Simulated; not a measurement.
## Cd on Al(100), quarter in the top layer, both faces: core shifts and d bands

Aim: core-level shifts, shell centres and work function of Cd on Al(100), quarter in the top layer, both faces. Spin–orbit coupling is left out of the bands throughout.

Calculated with an electronic-structure code; DFT, PBE, plane-wave PAW, default files, scalar-relativistic.

## (1) Set-up

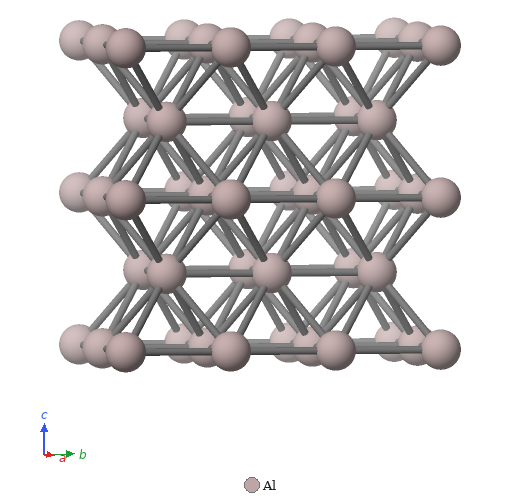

The cell as given, from the side, with the c axis up (aluminium light grey). 2×3×1 cells are drawn. Some periodic images of atoms are drawn too.

The cell holds 5 atoms: 5 Al. Cell: a = 2.857 Å, b = 2.857 Å, c = 22.080 Å, α = 90.0°, β = 90.0°, γ = 90.0°. It derives from Al. Vacuum lies along c.

## (2) The clean face

The clean face is the reference for what the added atoms change.

Input file input.yaml:

```yaml
crystal:
  lattice:
    - [2.856711396, 0.0, 0.0]
    - [0.0, 2.856711396, 0.0]
    - [0.0, 0.0, 22.08]
  atoms:
    - { symbol: Al, position: [0.0, 0.0, 0.682971014] }
    - { symbol: Al, position: [0.5, 0.5, 0.591485507] }
    - { symbol: Al, position: [0.0, 0.0, 0.5] }
    - { symbol: Al, position: [0.5, 0.5, 0.408514493] }
    - { symbol: Al, position: [0.0, 0.0, 0.317028986] }
kpoints:
  mp_grid: { grid: [14, 14, 1] }
scf:
  occupations: { method: fermi_dirac, width: 0.05 }
  n_extra_bands: 12
hamiltonian:
  xc: pbe
  pseudopotentials: { kind: paw }
output:
  forces: true
  write_potential: true
  volumetric_format: []
  efg: { contact_densities: true }
  dos:
    projected: true
    de: 0.05
    e_range: [-30, 12]
    method: { smearing: { sigma: 0.1, scheme: gaussian } }
relax:
  f_tol: 0.03
  max_steps: 50
  constraints: [{ sites: [2] }]
```

Command:

```
> dft run input.yaml --threads 4 --pin off --max-ram 12288MiB --backend cpu --events-out ev --progress --plain --runs-dir out
```

Numbers of over 12 decimals in the logs are rounded to 6 here.

Log:

```text
scf.n_extra_bands = 12 over 8 filled bands (N_el = 15.0): the run solves 20 bands
Engine: dft, aarch64-unknown-linux-gnu
Pseudopotentials: kind: paw
Pseudopotential: Al, paw, valence charge 3, recommended cutoff 420 eV (normal), Al.paw
Functional definition: PBE
  parameter kappa = 0.804
  parameter beta = 0.066725
  exchange = pbe_x(kappa = kappa, mu = beta*pi^2/3)
  correlation = pbe_c(beta = beta)
Crystal: 5 atoms, lattice volume = 180.190 Å³
Basis set: ecut = 420 eV, 3525 PW (Γ), exchange–correlation on 40×40×300 points (8 copies of the dense FFT grid, shifted against one another)
Bands: 20, of which v1, the nominal top of the filled ones, is band 8 counted from 1 (7 counted from 0)
Symmetry: 16 space group operations
Space group: P4/mmm (ITA 123), of the structure as read, at distance tolerance 5.6e-5 Å
k-points: 36 of 196
Non-local potential: Al, projectors of the file, l = 0: 2, l = 1: 2, l = 2: 1
PAW form: soft (Blöchl's): semilocal exchange-correlation on the pseudo side does not see the compensation charge
PAW one-centre angular grid: Al, 110 points (default); XC on 64 Gauss nodes
Initial density: superposition of atomic densities (neutral atoms: chi_scale 0, normalization atom), corrected by the library's trained network
Initial wavefunctions: pseudopotential atomic-orbital guess
Functional: x = pbe(κ = 0.804, μ = 0.219515), c = pbe(β = 0.066725)
SCF iter   1: F=—  HF=-2686.563488 eV  |F-HF|=—  |Δ(HF+E_count)|=         —  Δρ=1.03e-3  dr2=5.79e-3  ethr=1.77e-3  ⟨swp⟩=8.9  Hψ=5466  notcnv=0  defer=47
preconditioner: auto → LDOS  [metal: Δε(μ)=0.010 eV  Ē_g=8.665 eV  σ=0.050 eV  W_gap=0.05  n_scr=12 (ndim 8)  ℏωp=10.7 eV  f_vac=0.419  D(μ)=3.04/eV (n_scr^D=12)  β→1.0]
SCF iter   2: F=—  HF=-2686.563301 eV  |F-HF|=—  |Δ(HF+E_count)|=   1.87e-4  Δρ=4.10e-4  dr2=6.59e-4  ethr=3.86e-5  ⟨swp⟩=2.9  Hψ=1525  notcnv=0  defer=137
SCF iter   3: F=—  HF=-2686.563413 eV  |F-HF|=—  |Δ(HF+E_count)|=   1.12e-4  Δρ=1.15e-4  dr2=1.42e-4  ethr=4.40e-6  ⟨swp⟩=2.4  Hψ=917  notcnv=0  defer=137
iter 4 did not close the SCF: its close was put off for the readings that it lacked (scf_convergence_deferred on its scf_iter line)
SCF iter   4: F=-2686.563412 eV  HF=-2686.563408 eV  |F-HF|=3.49e-6  |Δ(HF+E_count)|=   4.79e-6  Δρ=3.15e-5  dr2=3.96e-6  ethr=9.45e-7  ⟨swp⟩=2.2  Hψ=780  notcnv=0  defer=136
iter 5 did not close the SCF: its close was put off for the readings that it lacked (scf_convergence_deferred on its scf_iter line)
SCF iter   5: F=-2686.563413 eV  HF=-2686.563413 eV  |F-HF|=3.03e-7  |Δ(HF+E_count)|=   4.89e-6  Δρ=6.45e-6  dr2=1.27e-7  ethr=2.64e-8  ⟨swp⟩=2.4  Hψ=986  notcnv=0  defer=136
SCF iter   6: F=-2686.563413 eV  HF=-2686.563413 eV  |F-HF|=2.59e-9  |Δ(HF+E_count)|=   3.27e-7  Δρ=1.51e-6  dr2=1.43e-8  ethr=8.45e-10  ⟨swp⟩=13.0  Hψ=5134  notcnv=0
SCF 1 converged in 6 iterations: F = -2686.563413 eV  dr2 = 1.43e-8
  greatest PAW one-centre occupation: 0.476 electrons in one spin orbital (limit 2), on the Al atom at site 4 (counted from 0), in its partial waves of l = 0
relax step   1: F+E_penalty+E_count = -2686.56341341 eV  Δ(F+E_penalty+E_count) = +0.000e0 eV  max|allowed force component| = 7.737e-2 eV/Å  Δτ_max = 0.0000 Å  (6 SCF iters, dr2 threshold 2.25e-5 eV, accepted)
Initial density: handed on by an earlier stage of this run
Initial wavefunctions: those handed on with the density
iter 1 solved again at ethr=5.94e-4 eV; its pass at ethr=3.10e-3 eV (dr2=8.91e-2 eV) is discarded
SCF iter   1: F=—  HF=-2686.574397 eV  |F-HF|=—  |Δ(HF+E_count)|=         —  Δρ=1.58e-3  dr2=8.64e-2  ethr=5.94e-4  ⟨swp⟩=1.4  Hψ=3371  notcnv=0  defer=166
preconditioner: auto → LDOS  [metal: Δε(μ)=0.014 eV  Ē_g=8.561 eV  σ=0.050 eV  W_gap=0.07  n_scr=12 (ndim 8)  ℏωp=10.7 eV  f_vac=0.410  D(μ)=3.09/eV (n_scr^D=12)  β→1.0]
SCF iter   2: F=—  HF=-2686.568917 eV  |F-HF|=—  |Δ(HF+E_count)|=   5.48e-3  Δρ=5.19e-4  dr2=4.06e-3  ethr=5.76e-4  ⟨swp⟩=1.5  Hψ=591  notcnv=0  defer=167
SCF iter   3: F=—  HF=-2686.568468 eV  |F-HF|=—  |Δ(HF+E_count)|=   4.49e-4  Δρ=2.32e-4  dr2=3.91e-4  ethr=2.70e-5  ⟨swp⟩=2.1  Hψ=959  notcnv=0  defer=167
SCF iter   4: F=—  HF=-2686.568425 eV  |F-HF|=—  |Δ(HF+E_count)|=   4.32e-5  Δρ=3.03e-5  dr2=3.46e-6  ethr=2.60e-6  ⟨swp⟩=1.9  Hψ=647  notcnv=0  defer=167
SCF iter   5: F=—  HF=-2686.568792 eV  |F-HF|=—  |Δ(HF+E_count)|=   3.67e-4  Δρ=9.76e-6  dr2=6.11e-7  ethr=2.30e-8  ⟨swp⟩=2.1  Hψ=958  notcnv=0  defer=167
SCF iter   6: F=-2686.568791 eV  HF=-2686.568791 eV  |F-HF|=4.38e-9  |Δ(HF+E_count)|=   7.94e-8  Δρ=1.52e-6  dr2=1.47e-8  ethr=6.67e-10  ⟨swp⟩=12.6  Hψ=4798  notcnv=0
SCF 2 converged in 6 iterations: F = -2686.568791 eV  dr2 = 1.47e-8
  greatest PAW one-centre occupation: 0.477 electrons in one spin orbital (limit 2), on the Al atom at site 4 (counted from 0), in its partial waves of l = 0
relax step   2: F+E_penalty+E_count = -2686.56879148 eV  Δ(F+E_penalty+E_count) = -5.378e-3 eV  max|allowed force component| = 3.820e-2 eV/Å  Δτ_max = 0.0635 Å  (6 SCF iters, accepted)
SCF iter   1: F=—  HF=-2686.571178 eV  |F-HF|=—  |Δ(HF+E_count)|=         —  Δρ=9.11e-4  dr2=3.16e-2  ethr=1.84e-3  ⟨swp⟩=3.0  Hψ=1819  notcnv=0  defer=166
preconditioner: auto → LDOS  [metal: Δε(μ)=0.010 eV  Ē_g=8.541 eV  σ=0.050 eV  W_gap=0.05  n_scr=12 (ndim 8)  ℏωp=10.7 eV  f_vac=0.409  D(μ)=2.81/eV (n_scr^D=10)  β→1.0]
SCF iter   2: F=—  HF=-2686.569239 eV  |F-HF|=—  |Δ(HF+E_count)|=   1.94e-3  Δρ=2.30e-4  dr2=7.24e-4  ethr=2.11e-4  ⟨swp⟩=1.9  Hψ=1099  notcnv=0  defer=164
SCF iter   3: F=—  HF=-2686.569112 eV  |F-HF|=—  |Δ(HF+E_count)|=   1.27e-4  Δρ=3.48e-5  dr2=2.18e-5  ethr=4.83e-6  ⟨swp⟩=2.0  Hψ=889  notcnv=0  defer=164
SCF iter   4: F=—  HF=-2686.569463 eV  |F-HF|=—  |Δ(HF+E_count)|=   3.51e-4  Δρ=5.56e-6  dr2=1.10e-7  ethr=1.45e-7  ⟨swp⟩=1.8  Hψ=716  notcnv=0  defer=164
SCF iter   5: F=-2686.569463 eV  HF=-2686.569463 eV  |F-HF|=9.68e-10  |Δ(HF+E_count)|=   1.54e-7  Δρ=1.38e-6  dr2=9.66e-9  ethr=6.67e-10  ⟨swp⟩=14.1  Hψ=4833  notcnv=0
SCF 3 converged in 5 iterations: F = -2686.569463 eV  dr2 = 9.66e-9
relax step   3: F+E_penalty+E_count = -2686.56946328 eV  Δ(F+E_penalty+E_count) = -6.718e-4 eV  max|allowed force component| = 1.302e-2 eV/Å  Δτ_max = 0.0285 Å  (5 SCF iters, accepted)
NSCF: frozen V_eff on 36 k-points
the band table was solved once a step of the walk had ended and its energy, with any forces and stress, was formed, with the checks that follow a solve (5700 applications of the Hamiltonian). They found nothing against the state; the energy, forces and stress were not computed again (output.eigenvalues in the input reference)
WARN: The output density's exchange-correlation potential varies sharply where the density is thin. Do not read a vacuum level from v_tot or v_xc, or from such a field of the output density. On a cell that repeats whose density bears no net charge and no dipole along the vacuum's axis use v_es (v_loc + v_h of the components); under efield.dipole_correction with no amplitude use v_es + v_field, which holds any externa [...]
SCF converged after 5 iterations
Free energy (F): -2686.569463 eV
Harris-Foulkes:  -2686.569463 eV  (|F-HF|=9.68e-10)
Internal energy: -2686.546191 eV  (E = F + TS)
E sigma→0 (E₀):  -2686.557827 eV
Entropy (-TS):   -0.023272 eV (-4.654 meV/atom)
Fermi energy:    1.370545 eV
--- Per-component energies (eV) ---
  E_band       = -40.612117
  E_kinetic    = 107.625191
  E_local      = -2547.694720  (includes V_loc(G=0)·N_el)
  E_nonlocal   = 52.221909
  E_hartree    = 1252.770181
  E_xc         = -195.277095
  E_vxc        = -140.225252  (∫ρ·V_xc dr)
  E_paw        = -2336.387988  (= ΣΔE_a)
  E_vpaw       = -18.077050  (= ΣTr[D̂ρ^β])
  E_aug_tail   = -0.000011  (compensation charges beyond the density's cutoff)
  E_ewald      = 980.196341
  E_smearing   = -0.023272  (= −TS)
  E_closure    = -0.000000  (closes the sum)
  Σ components = -2686.569463   (vs F -2686.569463, Δ=0.00e0)
--- Forces (eV/Å), atoms counted from 1 ---
  atom   1  Al     0.00000000     0.00000000     0.00052430
  atom   2  Al     0.00000000     0.00000000    -0.01301677
  atom   3  Al    -0.00000000    -0.00000000     0.00000000
  atom   4  Al     0.00000000     0.00000000     0.01301677
  atom   5  Al     0.00000000     0.00000000    -0.00052430
  max |Σ_I F_I| component: 2.06e-18 eV/Å
--- PAW observables at the nuclei: V_zz in 10²¹ V/m², potentials from the cell's mean, atoms counted from 1 ---
  atom   1  Al V_zz =    +1.164138   η = 0.0000   by run symmetry: allowed
            electrostatic potential = -1221.898331 V   contact ρ = 10089.872515 e/Å³
  atom   2  Al V_zz =    -0.036754   η = 0.0000   by run symmetry: allowed
            electrostatic potential = -1221.848374 V   contact ρ = 10086.970609 e/Å³
  atom   3  Al V_zz =    -0.076128   η = 0.0000   by run symmetry: allowed
            electrostatic potential = -1221.807826 V   contact ρ = 10087.299673 e/Å³
  atom   4  Al V_zz =    -0.036754   η = 0.0000   by run symmetry: allowed
            electrostatic potential = -1221.848374 V   contact ρ = 10086.970609 e/Å³
  atom   5  Al V_zz =    +1.164138   η = 0.0000   by run symmetry: allowed
            electrostatic potential = -1221.898331 V   contact ρ = 10089.872515 e/Å³
--- Band table (eV; the first three rows and the last of 36) ---
  k-point 0: bands = [... 4 lower, -2.6704, -0.8007, 2.1851, 4.3444, 5.2462, 6.5172, 6.7208, 7.0635, ... 8 higher]
  k-point 1: bands = [... 4 lower, -2.5805, -0.7149, 2.2703, 4.4301, 5.3254, 5.3916, 6.1701, 6.6239, ... 8 higher]
  k-point 2: bands = [... 4 lower, -2.3115, -0.4578, 2.5058, 3.4233, 4.1644, 4.7445, 5.5444, 5.6177, ... 8 higher]
  k-point 35: bands = [... 4 lower, 0.1935, 0.2817, 0.9260, 1.0509, 1.0509, 1.3380, 2.4161, 2.6882, ... 8 higher]
--- Relaxed structure (3 steps of the walk, 3 accepted, 0 SCFs on fresh bases) ---
  F+E_penalty+E_count = -2686.56946328 eV   max|allowed force component| = 1.302e-2 eV/Å
  atoms:
    - { symbol: Al, position: [0, 0, 0.687137] }
    - { symbol: Al, position: [0.500000, 0.500000, 0.594008] }
    - { symbol: Al, position: [0.0, 0.0, 0.500000] }
    - { symbol: Al, position: [0.500000, 0.500000, 0.405992] }
    - { symbol: Al, position: [0, 0, 0.312863] }
```

Run time: 4.2 s. Hardware: 4 threads of Arm Neoverse V2, shared host; peak memory 0.48 GiB.

The steps of the relaxation:

| step | energy less that of the first step (eV) | largest force component (eV/Å) |
| --- | --- | --- |
| 1 | 0.0000 | 0.0774 |
| 2 | -0.0054 | 0.0382 |
| 3 | -0.0060 | 0.0130 |

Forces are held to the 16 operations that the run works with; a distortion that breaks them can't arise in this run.

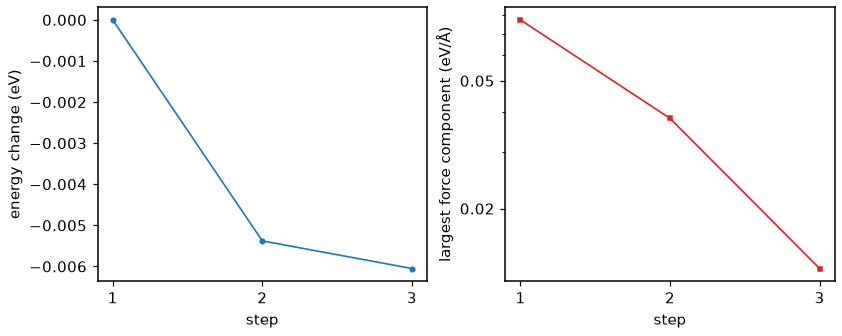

Energy and largest force along the relaxation.

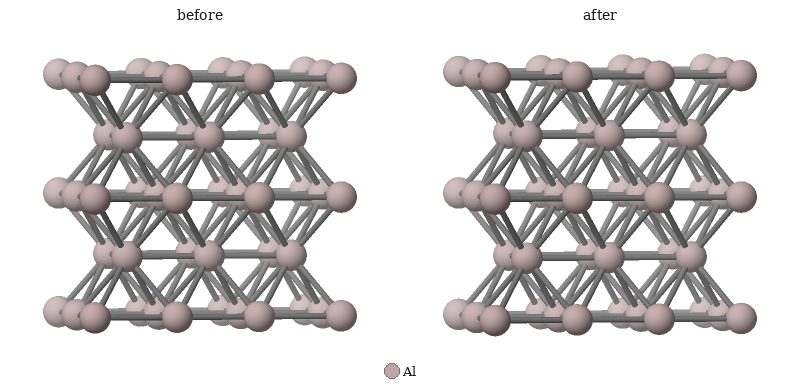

The structure before and after the relaxation, drawn at the same scale.

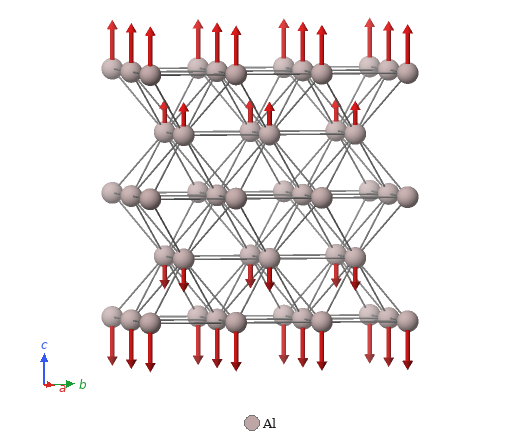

Displacements in the relaxation, exaggerated; the longest in the cell stands for 0.09 Å. 2×3×1 cells are drawn. Some periodic images of atoms are drawn too.

The atoms that moved most (Å):

| atom | dx | dy | dz | length |
| --- | --- | --- | --- | --- |
| Al5 | 0.000 | 0.000 | -0.092 | 0.092 |
| Al1 | 0.000 | 0.000 | 0.092 | 0.092 |
| Al4 | 0.000 | 0.000 | -0.056 | 0.056 |
| Al2 | 0.000 | 0.000 | 0.056 | 0.056 |

Final coordinates:

```xyz
5
Lattice="2.8567 0.0000 0.0000 0.0000 2.8567 0.0000 0.0000 0.0000 22.0800" Properties=species:S:1:pos:R:3
Al    0.0000    0.0000   15.1720
Al    1.4284    1.4284   13.1157
Al    0.0000    0.0000   11.0400
Al    1.4284    1.4284    8.9643
Al    0.0000    0.0000    6.9080
```

Numbers from this step:

```
free energy                                    : -2686.5695 eV
energy at zero smearing                        : -2686.5578 eV
smearing term TS                               : 0.02327 eV
Fermi energy                                   : 1.371 eV
symmetry operations                            : 16
zero of energy                                 : Fermi level
share of occupied states in no projected shell : 0.0147 of the occupied states in the window
DOS at the Fermi level                         : 2.991 states/eV/cell
work function, upper face                      : 4.291 eV
work function, lower face                      : 4.291 eV
```

This run's widths, added to any smearing of the DOS itself: Gaussian 0.2 eV, Lorentzian 0.05 eV plus 0.03 an eV of depth. Table of intensity by binding energy, zero at the Fermi level; values in % of the maximum within 13 eV:

| binding energy (eV) | 21.2 eV | 60 eV | 1486.7 eV | 8047.8 eV |
| --- | --- | --- | --- | --- |
| 0 | 41.6 | 44.7 | 41.2 | 40.2 |
| 2 | 75.7 | 76.7 | 75.4 | 74.9 |
| 4 | 85.7 | 71.4 | 88.2 | 92.8 |
| 6 | 70.5 | 60.2 | 72.2 | 75.2 |
| 8 | 44.5 | 36.3 | 45.9 | 48.3 |
| 10 | 23.0 | 15.2 | 24.6 | 27.1 |
| 12 | - | 0.805 | 1.19 | 1.29 |

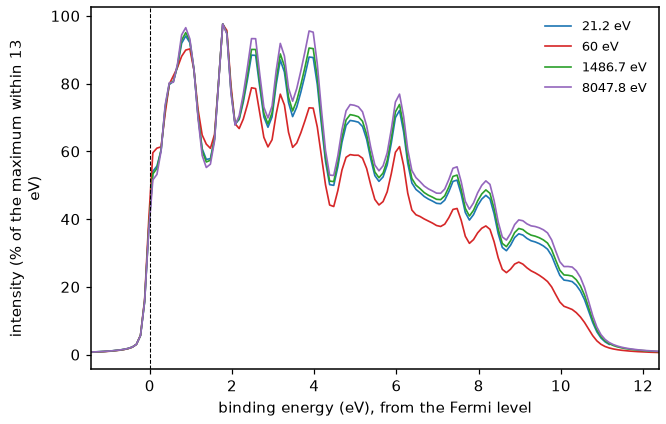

Intensity against binding energy.

The planar mean, electrostatic potential oscillates, so the rows of the table below give means over windows of 2.06 Å about each position, cut where the curve ends. Its maxima inside the range that stand out by 2 % of the span (Å: eV): 7.9: -1.80, 10.0: -1.67, 12.1: -1.67, 14.1: -1.80. Its minima: 6.9: -5.86, 9.0: -6.07, 11.0: -6.11, 13.1: -6.07, 15.2: -5.86.

From the Fermi level. Planar mean, electrostatic potential against z; means over each step:

| z (Å) | planar mean, electrostatic potential (eV) |
| --- | --- |
| 1.03 | 4.29 |
| 3.09 | 4.28 |
| 5.15 | 2.87 |
| 7.21 | -4.31 |
| 9.27 | -4.47 |
| 11.33 | -4.48 |
| 13.39 | -4.50 |
| 15.45 | -3.50 |
| 17.51 | 3.94 |
| 19.57 | 4.29 |
| 21.63 | 4.29 |

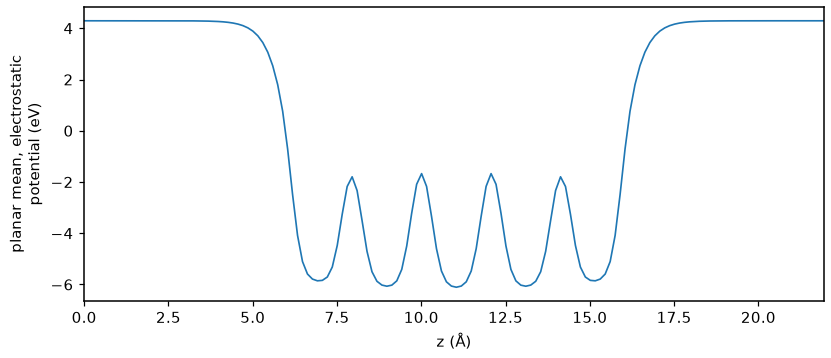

Planar mean, electrostatic potential against z.

Recipe: projected DOS times atomic cross section and asymmetry factor (linear light, 0° from the polarisation), occupied states only, Fermi edge at 300 K, a Lorentzian width of 0.05 eV growing by 0.03 eV per eV of binding energy, and a resolution of 0.2 eV. Each atom is damped by exp[−depth/(λ cos θ)], θ = 0° from the normal, λ from the universal curve. Curves are cut 10 eV under the photon energy, above any shell that the free atom's threshold puts out of reach, or at the lower edge of the window: 11.2 eV at 21.2 eV, 12.4 eV at 60 eV, 12.4 eV at 1486.7 eV and 12.4 eV at 8047.8 eV. Matrix elements of the solid and inelastic losses aren't modelled, nor non-dipole terms, which matter above 3 keV.

How the area divides among the shells (%):

| shell | 21.2 eV | 60 eV | 1486.7 eV | 8047.8 eV |
| --- | --- | --- | --- | --- |
| Al 3s | 81.8 | 45.6 | 87.4 | 98.1 |
| Al 3p | 18.2 | 54.4 | 12.6 | 1.9 |

At the Fermi level the DOS is 2.99 states/eV a cell, and on the broadened curves Al 3p holds 69 % of the total there.

[end of part 1 of 4]

[Logs are printed without paths, hosts, clocks, repeated set-up lines and the standing remarks that a program may print on its own settings, such as how far it seeks lower states.]

[Hosts, paths, dates, database ids (printed as entryN), source tags and the programs' standing remarks are cut or masked in the printed files.]

[Maps of the electrostatic potential energy from the program leave out the sawtooth potential of an applied field or a dipole correction, so their vacuum need not be flat; work functions include it.]
